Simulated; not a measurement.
# Geometry relaxation of NbH8 (part 1 of 2)

NbH8 (P6/mmm, 9 atoms in the cell), computed with DFT PBE, scalar-relativistic, plane waves, PAW, no spin polarisation.

The structure was made by a generator, so it may or may not be a known phase.

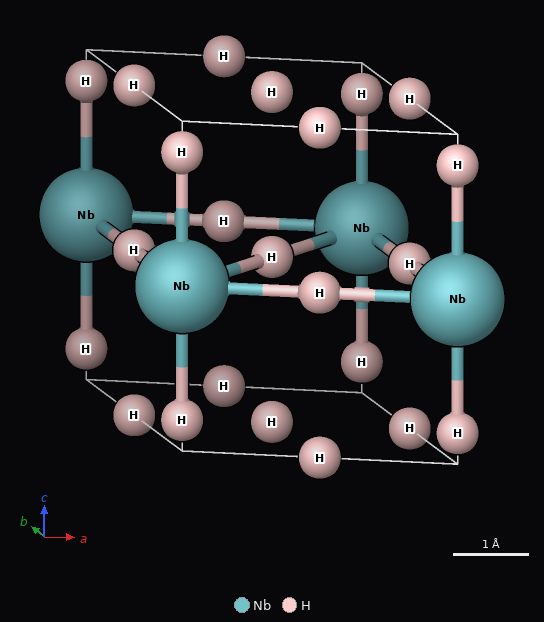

The starting structure (ball-and-stick view of the cell of the calculation, seen slightly off an axis). An atom can appear more than once, as a periodic image.

**Input file**
```yaml
crystal:
  lattice:
    - [3.742926141, 0.0, 0.0]
    - [-1.8714630705, 3.2414691226, 0.0]
    - [0.0, 0.0, 4.5863837752]
  atoms:
    - { symbol: Nb, position: [0.0, 0.0, 0.5] }
    - { symbol: H, position: [0.5, 0.0, 0.0] }
    - { symbol: H, position: [0.0, 0.5, 0.0] }
    - { symbol: H, position: [0.5, 0.5, 0.0] }
    - { symbol: H, position: [0.5, 0.0, 0.5] }
    - { symbol: H, position: [0.0, 0.5, 0.5] }
    - { symbol: H, position: [0.5, 0.5, 0.5] }
    - { symbol: H, position: [0.0, 0.0, 0.0939358741] }
    - { symbol: H, position: [0.0, 0.0, 0.9060641259] }
basis:
  ecutwfc: 420
kpoints:
  mp_grid: { grid: [12, 12, 8] }
hamiltonian:
  xc: pbe
scf:
  occupations: { method: gaussian, width: 0.1 }
output:
  forces: true
  stress: true
  eigenvalues: true
  write_density: true
  write_potential: true
  elf: true
  volumetric_format: npy
relax:
  adjacent_minimum: "off"
  f_tol: 0.01
  max_steps: 80
  cell: { stress_tol: 0.05 }
```

Launch command:
```bash
dft run input.yaml --threads 1 --pin off --max-ram 2560MiB --backend cpu --events-out ev --progress --plain --runs-dir out
```

**Output**
```
Engine: dft, aarch64-unknown-linux-gnu
Pseudopotentials: kind: paw
Pseudopotential: Nb, paw, valence charge 13, recommended cutoff 420 eV (normal), Nb.paw
Pseudopotential: H, paw, valence charge 1, recommended cutoff 420 eV (normal), H.paw
Functional definition: PBE
  parameter kappa = 0.804
  parameter beta = 0.06672455060314922
  exchange = pbe_x(kappa = kappa, mu = beta*pi^2/3)
  correlation = pbe_c(beta = beta)
Crystal: 9 atoms, lattice volume = 55.645 Å³
Basis set: ecut = 420 eV, 1095 PW (Γ), exchange–correlation on 54×54×64 points (8 copies of the dense FFT grid, shifted against one another)
Bands: 20, of which v1, the nominal top of the filled ones, is band 11 counted from 1 (10 counted from 0)
Symmetry: 24 space group operations
Space group: P6/mmm (ITA 191), of the structure as read, at distance tolerance 3.8e-5 Å
k-points: 95 of 1152
Non-local potential: Nb, projectors of the file, l = 0: 3, l = 1: 2, l = 2: 2, l = 3: 1
Non-local potential: H, projectors of the file, l = 0: 2, l = 1: 1
PAW form: soft (Blöchl's): semilocal exchange-correlation on the pseudo side does not see the compensation charge
PAW one-centre angular grid: Nb, 590 points (default); XC on 64 Gauss nodes
PAW one-centre angular grid: H, 110 points (default); XC on 64 Gauss nodes
Initial density: superposition of atomic densities (neutral atoms: chi_scale 0, normalization atom), corrected by the library's trained network
Initial wavefunctions: pseudopotential atomic-orbital guess
Functional: x = pbe(κ = 0.804, μ = 0.2195149727645171), c = pbe(β = 0.06672455060314922)
SCF iter   1: F=—  HF=-4671.022122 eV  |F-HF|=—  |Δ(HF+E_count)|=         —  Δρ=1.76e-2  dr2=2.36e-1  ethr=1.77e-3  ⟨swp⟩=5.3  Hψ=10043  notcnv=0  defer=37
preconditioner: auto → none  [metal: Δε(μ)=0.011 eV  Ē_g=9.877 eV  σ=0.100 eV  W_gap=0.06  n_scr=8 (ndim 8)  ℏωp=17.9 eV  f_vac=0.000  D(μ)=2.79/eV (n_scr^D=22)  sad-step TF]
SCF iter   2: F=—  HF=-4670.989031 eV  |F-HF|=—  |Δ(HF+E_count)|=   3.31e-2  Δρ=1.18e-2  dr2=1.12e-1  ethr=1.12e-3  ⟨swp⟩=1.0  Hψ=2660  notcnv=0  defer=76
SCF iter   3: F=—  HF=-4670.960359 eV  |F-HF|=—  |Δ(HF+E_count)|=   2.87e-2  Δρ=1.63e-3  dr2=2.87e-3  ethr=5.35e-4  ⟨swp⟩=2.1  Hψ=2538  notcnv=0  defer=81
SCF iter   4: F=—  HF=-4670.960010 eV  |F-HF|=—  |Δ(HF+E_count)|=   3.48e-4  Δρ=5.57e-4  dr2=1.35e-4  ethr=1.37e-5  ⟨swp⟩=1.2  Hψ=2250  notcnv=0  defer=259
SCF iter   5: F=—  HF=-4670.960055 eV  |F-HF|=—  |Δ(HF+E_count)|=   4.49e-5  Δρ=1.52e-4  dr2=2.01e-5  ethr=6.45e-7  ⟨swp⟩=2.3  Hψ=2241  notcnv=0  defer=259
SCF iter   6: F=—  HF=-4670.960053 eV  |F-HF|=—  |Δ(HF+E_count)|=   1.87e-6  Δρ=3.43e-5  dr2=1.11e-6  ethr=9.58e-8  ⟨swp⟩=1.4  Hψ=1725  notcnv=0  defer=263
SCF iter   7: F=-4670.960053 eV  HF=-4670.960053 eV  |F-HF|=5.01e-9  |Δ(HF+E_count)|=   2.09e-7  Δρ=4.06e-6  dr2=9.34e-9  ethr=4.76e-10  ⟨swp⟩=13.0  Hψ=12045  notcnv=0
SCF 1 converged in 7 iterations: F = -4670.960053 eV  dr2 = 9.34e-9
  greatest PAW one-centre occupation: 0.998 electrons in one spin orbital (limit 2), on the Nb atom at site 0 (counted from 0), in its partial waves of l = 0
relax step   1: F+E_penalty+E_count = -4670.96005328 eV  Δ(F+E_penalty+E_count) = +0.000e0 eV  max|allowed force component| = 1.526e-2 eV/Å  Δτ_max = 0.0000 Å  P = -0.018 GPa  Ω = 55.645 Å³  (7 SCF iters, dr2 threshold 1.00e-7 eV, accepted)
Crystal: 9 atoms, lattice volume = 55.644 Å³
Initial density: handed on by an earlier stage of this run
Initial wavefunctions: those handed on with the density
iter 1 solved again at ethr=6.15e-7 eV; its pass at ethr=3.10e-3 eV (dr2=1.29e-4 eV) is discarded
SCF iter   1: F=—  HF=-4670.960509 eV  |F-HF|=—  |Δ(HF+E_count)|=         —  Δρ=4.99e-4  dr2=1.29e-4  ethr=6.15e-7  ⟨swp⟩=2.1  Hψ=9757  notcnv=0
preconditioner: auto → none  [metal: Δε(μ)=0.009 eV  Ē_g=9.800 eV  σ=0.100 eV  W_gap=0.05  n_scr=8 (ndim 8)  ℏωp=17.9 eV  f_vac=0.000  D(μ)=3.17/eV (n_scr^D=22)]
SCF iter   2: F=—  HF=-4670.960502 eV  |F-HF|=—  |Δ(HF+E_count)|=   6.86e-6  Δρ=2.35e-4  dr2=1.69e-5  ethr=6.13e-7  ⟨swp⟩=1.1  Hψ=1909  notcnv=0
SCF iter   3: F=—  HF=-4670.960504 eV  |F-HF|=—  |Δ(HF+E_count)|=   1.71e-6  Δρ=6.40e-5  dr2=1.64e-6  ethr=8.06e-8  ⟨swp⟩=1.4  Hψ=1942  notcnv=0
iter 4 did not close the SCF: its close was put off for the readings that it lacked (scf_convergence_deferred on its scf_iter line)
SCF iter   4: F=-4670.960504 eV  HF=-4670.960504 eV  |F-HF|=2.71e-9  |Δ(HF+E_count)|=   5.19e-8  Δρ=5.96e-6  dr2=1.32e-8  ethr=7.80e-9  ⟨swp⟩=2.1  Hψ=2213  notcnv=0
iter 5 did not close the SCF: its close was put off for the readings that it lacked (scf_convergence_deferred on its scf_iter line)
SCF iter   5: F=-4670.960504 eV  HF=-4670.960504 eV  |F-HF|=5.32e-10  |Δ(HF+E_count)|=   2.15e-9  Δρ=1.98e-6  dr2=9.19e-10  ethr=6.30e-11  ⟨swp⟩=2.0  Hψ=2834  notcnv=0
SCF iter   6: F=-4670.960504 eV  HF=-4670.960504 eV  |F-HF|=1.64e-11  |Δ(HF+E_count)|=  7.36e-10  Δρ=4.92e-7  dr2=9.42e-11  ethr=4.38e-12  ⟨swp⟩=4.2  Hψ=7841  notcnv=0
SCF 2 converged in 6 iterations: F = -4670.960504 eV  dr2 = 9.42e-11
relax step   2: F+E_penalty+E_count = -4670.96050389 eV  Δ(F+E_penalty+E_count) = -4.506e-4 eV  max|allowed force component| = 2.707e-2 eV/Å  Δτ_max = 0.0002 Å  P = +0.054 GPa  Ω = 55.644 Å³  energy of the carried Pulay correction = +1.704e-6 eV  (6 SCF iters, dr2 threshold 6.00e-7 eV, accepted)
Crystal: 9 atoms, lattice volume = 55.713 Å³
iter 1 solved again at ethr=4.05e-7 eV; its pass at ethr=3.10e-3 eV (dr2=8.50e-5 eV) is discarded
SCF iter   1: F=—  HF=-4670.960453 eV  |F-HF|=—  |Δ(HF+E_count)|=         —  Δρ=4.20e-4  dr2=7.64e-5  ethr=4.05e-7  ⟨swp⟩=2.0  Hψ=9464  notcnv=0
preconditioner: auto → none  [metal: Δε(μ)=0.018 eV  Ē_g=9.789 eV  σ=0.100 eV  W_gap=0.10  n_scr=8 (ndim 8)  ℏωp=17.9 eV  f_vac=0.000  D(μ)=3.14/eV (n_scr^D=22)]
SCF iter   2: F=—  HF=-4670.960445 eV  |F-HF|=—  |Δ(HF+E_count)|=   8.01e-6  Δρ=1.92e-4  dr2=1.55e-5  ethr=3.64e-7  ⟨swp⟩=1.0  Hψ=1904  notcnv=0
SCF iter   3: F=—  HF=-4670.960442 eV  |F-HF|=—  |Δ(HF+E_count)|=   2.04e-6  Δρ=3.23e-5  dr2=4.42e-7  ethr=7.36e-8  ⟨swp⟩=1.1  Hψ=1905  notcnv=0
iter 4 did not close the SCF: its close was put off for the readings that it lacked (scf_convergence_deferred on its scf_iter line)
SCF iter   4: F=-4670.960442 eV  HF=-4670.960442 eV  |F-HF|=2.58e-9  |Δ(HF+E_count)|=   4.70e-8  Δρ=5.27e-6  dr2=1.28e-8  ethr=2.11e-9  ⟨swp⟩=1.6  Hψ=2042  notcnv=0
iter 5 did not close the SCF: its close was put off for the readings that it lacked (scf_convergence_deferred on its scf_iter line)
SCF iter   5: F=-4670.960442 eV  HF=-4670.960442 eV  |F-HF|=3.67e-10  |Δ(HF+E_count)|=   1.97e-9  Δρ=1.34e-6  dr2=8.86e-10  ethr=6.12e-11  ⟨swp⟩=2.5  Hψ=2662  notcnv=0
SCF iter   6: F=-4670.960442 eV  HF=-4670.960442 eV  |F-HF|=5.46e-12  |Δ(HF+E_count)|=  2.00e-11  Δρ=2.22e-7  dr2=1.51e-11  ethr=4.22e-12  ⟨swp⟩=4.3  Hψ=7933  notcnv=0
SCF 3 converged in 6 iterations: F = -4670.960442 eV  dr2 = 1.51e-11
relax step   3: F+E_penalty+E_count = -4670.96044245 eV  Δ(F+E_penalty+E_count) = +6.144e-5 eV  max|allowed force component| = 1.863e-3 eV/Å  Δτ_max = 0.0012 Å  P = -0.043 GPa  Ω = 55.713 Å³  energy of the carried Pulay correction = -1.154e-4 eV  (6 SCF iters, accepted)
Basis set: ecut = 420 eV, 1095 PW (Γ), exchange–correlation on 50×50×64 points (8 copies of the dense FFT grid, shifted against one another)
Initial wavefunctions: pseudopotential atomic-orbital guess (no wavefunctions were taken with the density)
iter 1 solved again at ethr=4.69e-8 eV; its pass at ethr=3.10e-3 eV (dr2=9.85e-6 eV) is discarded
SCF iter   1: F=—  HF=-4670.960570 eV  |F-HF|=—  |Δ(HF+E_count)|=         —  Δρ=6.89e-5  dr2=7.05e-8  ethr=4.69e-8  ⟨swp⟩=3.0  Hψ=14413  notcnv=0
preconditioner: auto → none  [metal: Δε(μ)=0.018 eV  Ē_g=9.790 eV  σ=0.100 eV  W_gap=0.10  n_scr=8 (ndim 8)  ℏωp=17.9 eV  f_vac=0.000  D(μ)=3.14/eV (n_scr^D=22)]
SCF iter   2: F=—  HF=-4670.960593 eV  |F-HF|=—  |Δ(HF+E_count)|=   2.32e-5  Δρ=3.44e-5  dr2=1.77e-8  ethr=3.36e-10  ⟨swp⟩=2.5  Hψ=2673  notcnv=0
SCF iter   3: F=—  HF=-4670.960598 eV  |F-HF|=—  |Δ(HF+E_count)|=   5.27e-6  Δρ=5.04e-7  dr2=1.05e-10  ethr=8.42e-11  ⟨swp⟩=2.0  Hψ=2475  notcnv=0
iter 4 did not close the SCF: its close was put off for the readings that it lacked (scf_convergence_deferred on its scf_iter line)
SCF iter   4: F=-4670.960598 eV  HF=-4670.960598 eV  |F-HF|=9.09e-12  |Δ(HF+E_count)|=  2.46e-10  Δρ=1.44e-7  dr2=3.16e-12  ethr=1.00e-12  ⟨swp⟩=1.3  Hψ=2084  notcnv=0
iter 5 did not close the SCF: its close was put off for the readings that it lacked (scf_convergence_deferred on its scf_iter line)
SCF iter   5: F=-4670.960598 eV  HF=-4670.960598 eV  |F-HF|=9.09e-13  |Δ(HF+E_count)|=  9.09e-12  Δρ=2.87e-8  dr2=7.62e-13  ethr=1.00e-12  ⟨swp⟩=1.0  Hψ=1900  notcnv=0
iter 6 did not close the SCF: its close was put off for the readings that it lacked (scf_convergence_deferred on its scf_iter line)
SCF iter   6: F=-4670.960598 eV  HF=-4670.960598 eV  |F-HF|=0.00e0  |Δ(HF+E_count)|=  9.09e-13  Δρ=8.88e-9  dr2=3.39e-14  ethr=1.00e-12  ⟨swp⟩=1.0  Hψ=1900  notcnv=0
iter 7 did not close the SCF: its close was put off for the readings that it lacked (scf_convergence_deferred on its scf_iter line)
SCF iter   7: F=-4670.960598 eV  HF=-4670.960598 eV  |F-HF|=1.82e-12  |Δ(HF+E_count)|=    0.00e0  Δρ=2.10e-9  dr2=3.07e-15  ethr=1.00e-12  ⟨swp⟩=1.0  Hψ=1900  notcnv=0
SCF iter   8: F=-4670.960598 eV  HF=-4670.960598 eV  |F-HF|=9.09e-13  |Δ(HF+E_count)|=  1.82e-12  Δρ=4.65e-10  dr2=3.77e-17  ethr=1.00e-12  ⟨swp⟩=2.2  Hψ=4706  notcnv=0
SCF 4 converged in 8 iterations: F = -4670.960598 eV  dr2 = 3.77e-17
relax step   4: F+E_penalty+E_count = -4670.96059802 eV  Δ(F+E_penalty+E_count) = -1.556e-4 eV  max|allowed force component| = 2.144e-3 eV/Å  Δτ_max = 0.0000 Å  P = -0.042 GPa  Ω = 55.713 Å³  stress off target by 6.05e-2 GPa  SCF on the basis re-selected at this cell (its energy is not comparable with the rows above)  (8 SCF iters)
basis re-selected at this cell: Δ(F+E_penalty+E_count) = -1.556e-4 eV, ΔP = +0.001 GPa vs the last step (what re-selecting the basis moved, of the pressure what is left beyond the Pulay correction that the steps carried, after the strain that the cell walked since its last selection, with what the two solves' SCF thresholds leave and, on support functions, any second-order correction that the steps lacked; it is no measure of the basis error at this ecutwfc). The dense FFT grid was sized anew with the basis: this SCF ran on 25×25×32 points, the steps before it on 27×27×32, so part of this shift can come from that change (see relax.cell in the input reference). This SCF's stress stands 6.05e-2 GPa from its target on what of the cell is left free (relax.cell.stress_tol is 5.00e-2 GPa) and its largest allowed force component is 2.14e-3 eV/Å (relax.f_tol is 1.00e-2 eV/Å): not within both, so this SCF does not close the relaxation
Crystal: 9 atoms, lattice volume = 55.682 Å³
iter 1 solved again at ethr=2.76e-8 eV; its pass at ethr=3.10e-3 eV (dr2=5.80e-6 eV) is discarded
SCF iter   1: F=—  HF=-4670.960645 eV  |F-HF|=—  |Δ(HF+E_count)|=         —  Δρ=8.99e-5  dr2=6.01e-6  ethr=2.76e-8  ⟨swp⟩=2.0  Hψ=9449  notcnv=0
preconditioner: auto → none  [metal: Δε(μ)=0.019 eV  Ē_g=9.795 eV  σ=0.100 eV  W_gap=0.11  n_scr=8 (ndim 8)  ℏωp=17.9 eV  f_vac=0.000  D(μ)=3.13/eV (n_scr^D=22)]
SCF iter   2: F=—  HF=-4670.960651 eV  |F-HF|=—  |Δ(HF+E_count)|=   6.27e-6  Δρ=3.68e-5  dr2=5.31e-7  ethr=2.76e-8  ⟨swp⟩=1.0  Hψ=1905  notcnv=0
SCF iter   3: F=—  HF=-4670.960651 eV  |F-HF|=—  |Δ(HF+E_count)|=   9.63e-8  Δρ=1.42e-5  dr2=8.43e-8  ethr=2.53e-9  ⟨swp⟩=1.1  Hψ=1911  notcnv=0
iter 4 did not close the SCF: its close was put off for the readings that it lacked (scf_convergence_deferred on its scf_iter line)
SCF iter   4: F=-4670.960651 eV  HF=-4670.960651 eV  |F-HF|=1.81e-9  |Δ(HF+E_count)|=   9.38e-9  Δρ=2.09e-6  dr2=2.70e-9  ethr=4.02e-10  ⟨swp⟩=2.2  Hψ=2300  notcnv=0
iter 5 did not close the SCF: its close was put off for the readings that it lacked (scf_convergence_deferred on its scf_iter line)
SCF iter   5: F=-4670.960651 eV  HF=-4670.960651 eV  |F-HF|=7.28e-12  |Δ(HF+E_count)|=  6.21e-10  Δρ=3.80e-7  dr2=6.87e-11  ethr=1.29e-11  ⟨swp⟩=2.1  Hψ=2751  notcnv=0
SCF iter   6: F=-4670.960651 eV  HF=-4670.960651 eV  |F-HF|=0.00e0  |Δ(HF+E_count)|=  3.73e-11  Δρ=8.15e-8  dr2=2.88e-12  ethr=1.00e-12  ⟨swp⟩=4.4  Hψ=6895  notcnv=0
SCF 5 converged in 6 iterations: F = -4670.960651 eV  dr2 = 2.88e-12
relax step   5: F+E_penalty+E_count = -4670.96065129 eV  Δ(F+E_penalty+E_count) = -5.327e-5 eV  max|allowed force component| = 1.226e-3 eV/Å  Δτ_max = 0.0000 Å  P = +0.012 GPa  Ω = 55.682 Å³  energy of the carried Pulay correction = +4.837e-5 eV  (6 SCF iters, accepted)
iter 1 solved again at ethr=4.48e-8 eV; its pass at ethr=3.10e-3 eV (dr2=9.41e-6 eV) is discarded
SCF iter   1: F=—  HF=-4670.960597 eV  |F-HF|=—  |Δ(HF+E_count)|=         —  Δρ=2.32e-6  dr2=3.51e-10  ethr=4.48e-8  ⟨swp⟩=2.9  Hψ=14418  notcnv=0
eigensolver tolerance schedule: the retry pair's looser diagonalisation over-reported the residual by 26813.17 of it (diagonalisation noise at 0.63 of the residual, at the tolerance the schedule requests for it); recorded, not acted on — ethr = c·dr2/N_el stays at c = 1.0e-1
preconditioner: auto → none  [metal: Δε(μ)=0.019 eV  Ē_g=9.794 eV  σ=0.100 eV  W_gap=0.10  n_scr=8 (ndim 8)  ℏωp=17.9 eV  f_vac=0.000  D(μ)=3.13/eV (n_scr^D=22)]
SCF iter   2: F=—  HF=-4670.960604 eV  |F-HF|=—  |Δ(HF+E_count)|=   7.23e-6  Δρ=1.21e-6  dr2=9.02e-11  ethr=1.67e-12  ⟨swp⟩=3.6  Hψ=3667  notcnv=0
iter 3 did not close the SCF: its close was put off for the readings that it lacked (scf_convergence_deferred on its scf_iter line)
SCF iter   3: F=-4670.960604 eV  HF=-4670.960604 eV  |F-HF|=1.36e-11  |Δ(HF+E_count)|=  5.25e-10  Δρ=2.39e-7  dr2=9.79e-12  ethr=1.00e-12  ⟨swp⟩=2.0  Hψ=2419  notcnv=0
iter 4 did not close the SCF: its close was put off for the readings that it lacked (scf_convergence_deferred on its scf_iter line)
SCF iter   4: F=-4670.960604 eV  HF=-4670.960604 eV  |F-HF|=9.09e-13  |Δ(HF+E_count)|=  1.91e-11  Δρ=5.45e-8  dr2=7.66e-13  ethr=1.00e-12  ⟨swp⟩=1.0  Hψ=1900  notcnv=0
iter 5 did not close the SCF: its close was put off for the readings that it lacked (scf_convergence_deferred on its scf_iter line)
SCF iter   5: F=-4670.960604 eV  HF=-4670.960604 eV  |F-HF|=9.09e-13  |Δ(HF+E_count)|=    0.00e0  Δρ=1.92e-8  dr2=5.85e-14  ethr=1.00e-12  ⟨swp⟩=1.0  Hψ=1900  notcnv=0
iter 6 did not close the SCF: its close was put off for the readings that it lacked (scf_convergence_deferred on its scf_iter line)
SCF iter   6: F=-4670.960604 eV  HF=-4670.960604 eV  |F-HF|=9.09e-13  |Δ(HF+E_count)|=    0.00e0  Δρ=4.80e-9  dr2=3.14e-15  ethr=1.00e-12  ⟨swp⟩=1.0  Hψ=1900  notcnv=0
SCF iter   7: F=-4670.960604 eV  HF=-4670.960604 eV  |F-HF|=9.09e-13  |Δ(HF+E_count)|=  9.09e-13  Δρ=1.63e-9  dr2=4.02e-16  ethr=1.00e-12  ⟨swp⟩=2.2  Hψ=5071  notcnv=0
SCF 6 converged in 7 iterations: F = -4670.960604 eV  dr2 = 4.02e-16
relax step   6: F+E_penalty+E_count = -4670.96060432 eV  Δ(F+E_penalty+E_count) = +4.697e-5 eV  max|allowed force component| = 1.231e-3 eV/Å  Δτ_max = 0.0000 Å  P = +0.012 GPa  Ω = 55.682 Å³  stress off target by 1.39e-2 GPa  SCF on the basis re-selected at this cell (its energy is not comparable with the rows above)  (7 SCF iters)
```

Run time: the PBE cell relaxation behind this (9 atoms in its input) took 63 s on one thread of Arm Neoverse N1, with a peak memory of 0.38 GiB. The host was shared, so the time is rough. The program was a development build.
